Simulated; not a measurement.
# States layer by layer in Na/Au(111)

The density of states of Na/Au(111), projected onto the atoms of each layer (PBE, 6 × 6 k-points in the plane). Symbols along the top name the layers, the dashed line is the Fermi level. The brightest or darkest 1 % of values share one colour.

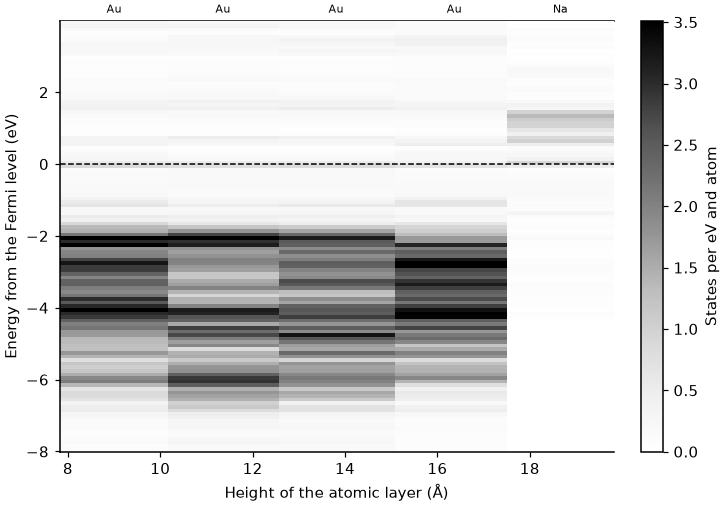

Within 1 eV of the Fermi level the Na layer at 18.7 Å (one atom a cell, where full layers have four) has the most states, 0.35 per eV and atom, and the Au layers at 11.4, 13.8 and 16.4 Å the fewest, 0.23. There is one Na atom to 28.8 Å² of surface. Na sits on the upper face alone, in fcc hollows; whether it would rather sit elsewhere isn't told here. The lower face is bare. Spin–orbit coupling is left out.

Values given without a source come from calculations.

Cost of the run (relaxation of atoms and DOS, PBE, NaAu16, 17 atoms, k-mesh 6×6×1, cutoff 420 eV): 2.7 min of wall time on 4 threads of Arm Neoverse V1, shared host.
